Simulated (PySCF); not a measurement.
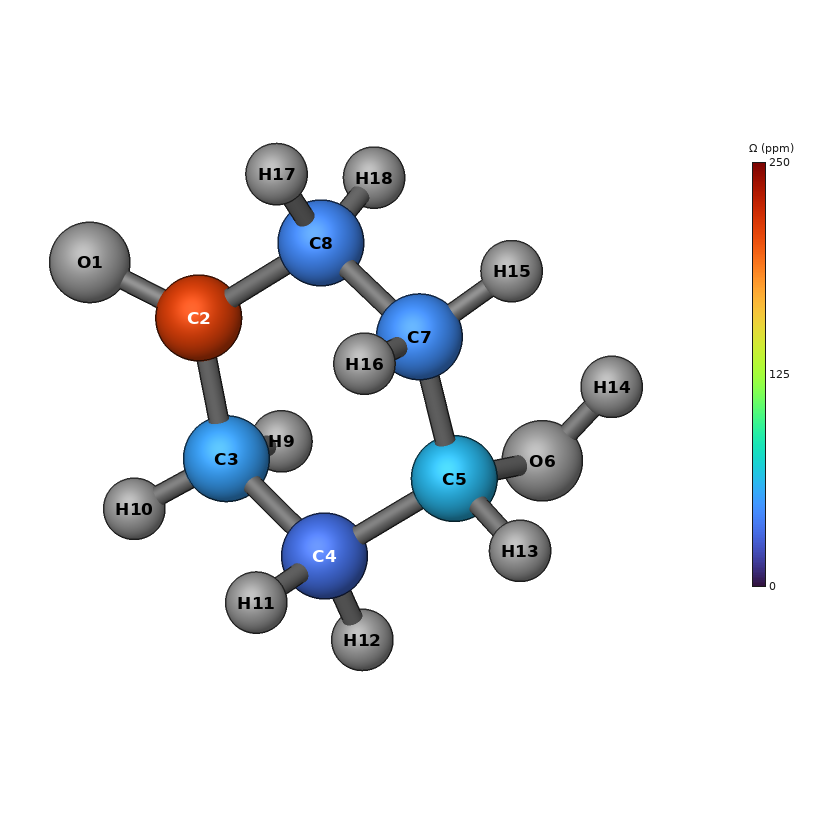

The C atoms are coloured by the span of their shielding tensor. Geometry: a frame of a GFN2-xTB molecular-dynamics simulation, not a minimum. Method: GIAO PBE0/pcSseg-1 NMR shielding, non-relativistic, gas phase (PySCF 2.14.0). Principal shieldings σ11 ≤ σ22 ≤ σ33, span Ω = σ33 − σ11, skew κ = 3(σiso − σ22)/Ω.

Which C atom has the most anisotropic shielding?

C2, with a span of 210 ppm.

Give the shielding tensors of the C atoms.

```
atom     σ11    σ22    σ33   σiso      Ω     κ
  C2  −100.9  −62.0  109.0  −18.0  210.0  0.63
  C3   134.6  137.0  187.9  153.2   53.4  0.91
  C4   136.8  147.5  171.7  152.0   34.9  0.38
  C5    92.7  101.2  154.2  116.1   61.5  0.72
  C7   131.6  144.6  178.1  151.4   46.5  0.44
  C8   131.1  137.6  175.6  148.1   44.5  0.71
```

Shieldings and span in ppm.

Time and hardware: the PBE0/pcSseg-1 NMR shielding run behind this (18 atoms in its input) took 29 s of wall time on one thread of Arm Neoverse V1, with a peak memory of 0.87 GiB. The host was shared with other jobs, which can slow a run.
